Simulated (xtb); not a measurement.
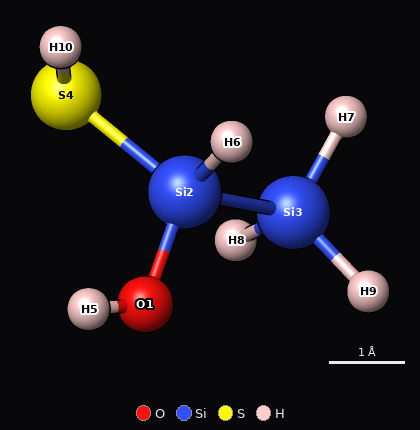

Figure 1. The structure (ball-and-stick view, seen at a tilt; atoms are numbered from 1 in the order of the input).

Run report: Si$_{2}$H$_{6}$SO, energy and gradient calculation

Si$_{2}$H$_{6}$SO, SMILES O[SiH]([SiH3])S, computed with GFN-FF (xtb 6.7.1).

The geometry comes from this level: PBE0-D4/def2-TZVP.

The input (start.xyz)
```
10

O     -1.821700     0.570100    -0.189300
Si    -0.179000     0.598200    -0.069100
Si     0.444300    -1.442400     0.879900
S      0.791300     0.773600    -1.977400
H     -2.238300     1.234200    -0.742300
H      0.281400     1.776400     0.716500
H      1.884200    -1.384100     1.246600
H      0.239200    -2.533200    -0.109900
H     -0.357700    -1.730900     2.098200
H      1.039500     2.086900    -1.850200
```

File .CHRG
```
0
```

File .UHF
```
0
```

Launched with:
```bash
xtb start.xyz --gfnff --grad -P 1 > out.txt
```

What the program printed
```
* xtb version 6.7.1
   ID    Z sym.   atoms
    1    8 O      1
    2   14 Si     2, 3
    3   16 S      4
    4    1 H      5-10

           -------------------------------------------------
          |                Calculation Setup                |
           -------------------------------------------------

          program call               : xtb start.xyz --gfnff --grad -P 1
          coordinate file            : start.xyz
          omp threads                :                     1

          charge from .CHRG file: 0

          ==================== Thresholds ====================
          CN  :   150.00000
          rep :   500.00000
          disp:  2500.00000
          HB1 :   250.00000
          HB2 :   450.00000

          Pauling EN used:
          Z : 1  EN :  2.20
          Z : 8  EN :  3.44
          Z :14  EN :  1.90
          Z :16  EN :  2.58
          electric field strengths (au): 0.000

           -------------------------------------------------
          |           Force Field Initialization            |
           -------------------------------------------------

          distances ...
          ----------------------------------------
          generating topology and atomic info file ...
          pair mat ...
          computing topology distances matrix with Floyd-Warshall algo ...
          making topology EEQ charges ...
          #fragments for EEQ constrain: 1
          ----------------------------------------
          generating topology and atomic info file ...
          pair mat ...
          computing topology distances matrix with Floyd-Warshall algo ...
          making topology EEQ charges ...
          #fragments for EEQ constrain: 1
          rings ...
          # BATM   44
          # H in HB   6

  atom   neighbors  erfCN metchar sp-hybrid imet pi  qest     coordinates
    1  O       2    1.92   0.00         3    0    0  -0.456   -3.442514    1.077333   -0.357725
    2  Si      4    3.45   0.04         3    0    0   0.243   -0.338261    1.130434   -0.130580
    3  Si      4    3.42   0.05         3    0    0   0.017    0.839605   -2.725741    1.662770
    4  S       2    1.91   0.00         3    0    0  -0.162    1.495340    1.461892   -3.736744
    5  H       1    0.98   0.01         0    0    0   0.225   -4.229774    2.332300   -1.402744
    6  H       1    0.95   0.01         0    0    0  -0.001    0.531769    3.356909    1.353989
    7  H       1    0.95   0.01         0    0    0   0.019    3.560622   -2.615570    2.355733
    8  H       1    0.95   0.01         0    0    0   0.019    0.452022   -4.787054   -0.207681
    9  H       1    0.95   0.01         0    0    0   0.019   -0.675955   -3.270927    3.965023
   10  H       1    0.98   0.00         0    0    0   0.075    1.964370    3.943669   -3.496371

          #atoms :   10
          #bonds :   9
          #angl  :   14
          #tors  :   15
          #nmol  :   1
          #optfrag :   1
           -------------------------------------------------
          |                   G F N - F F                   |
          |          A general generic force-field          |
          |                  Version 1.0.3                  |
           -------------------------------------------------
          Number of HB bonds (bound hydrogen)     120
          Number of HB bonds (unbound hydrogen)   60
          Number of XB bonds                      0

 E+G (total)                   0 d,  0 h,  0 min,  0.000 sec
 distance/D3 list               ...        0 min,  0.000 sec (  0.976%)
 non bonded repulsion           ...        0 min,  0.000 sec ( 14.228%)
 dCN                            ...        0 min,  0.000 sec (  3.822%)
 EEQ energy and q               ...        0 min,  0.000 sec (  9.222%)
 D3                             ...        0 min,  0.000 sec ( 12.379%)
 EEQ gradient                   ...        0 min,  0.000 sec (  5.875%)
 bonds                          ...        0 min,  0.000 sec (  6.824%)
 bend and torsion               ...        0 min,  0.000 sec (  9.964%)
 bonded ATM                     ...        0 min,  0.000 sec (  5.279%)
 HB/XB (incl list setup)        ...        0 min,  0.000 sec ( 26.556%)

         :::::::::::::::::::::::::::::::::::::::::::::::::::::
         ::                     SUMMARY                     ::
         :::::::::::::::::::::::::::::::::::::::::::::::::::::
         :: total energy              -0.950559063341 Eh    ::
         :: gradient norm              0.034834060983 Eh/a0 ::
         ::.................................................::
         :: bond energy               -0.942142507676 Eh    ::
         :: angle energy               0.020638524875 Eh    ::
         :: torsion energy             0.000271165542 Eh    ::
         :: repulsion energy           0.049834778311 Eh    ::
         :: electrostat energy        -0.073795364033 Eh    ::
         :: dispersion energy         -0.005296383979 Eh    ::
         :: HB energy                 -0.000000058337 Eh    ::
         :: XB energy                  0.000000000000 Eh    ::
         :: bonded atm energy         -0.000069218044 Eh    ::
         :: external energy            0.000000000000 Eh    ::
         :: add. restraining           0.000000000000 Eh    ::
         :: total charge              -0.000000000000 e     ::
         :::::::::::::::::::::::::::::::::::::::::::::::::::::

           -------------------------------------------------
          |                Property Printout                |
           -------------------------------------------------

molecular dipole:
                 x           y           z       tot (Debye)
 q only:        0.389       0.109       0.406       1.455

           -------------------------------------------------
          | TOTAL ENERGY               -0.950559063341 Eh   |
          | GRADIENT NORM               0.034834060983 Eh/α |
           -------------------------------------------------
########################################################################
[WARNING] Runtime exception occurred
-1- gfnff_setup: Could not read topology file.
########################################################################

------------------------------------------------------------------------
------------------------------------------------------------------------
 total:
 *  cpu-time:     0 d,  0 h,  0 min,  0.003 sec
 * ratio c/w:     0.999 speedup
 SCF:
 *  cpu-time:     0 d,  0 h,  0 min,  0.000 sec
 * ratio c/w:     0.998 speedup
```

Standard error
```
normal termination of xtb
```

Key numbers

```tsv
quantity	value
outcome	converged
total energy	−0.950559 hartree
dispersion energy	−0.005296 hartree
largest force	1.028 eV/Å
dipole moment	1.46 D
hardware	1 thread of Intel Xeon (Sapphire Rapids), 256 GiB of memory available, shared host
peak memory	0.068 GiB
```
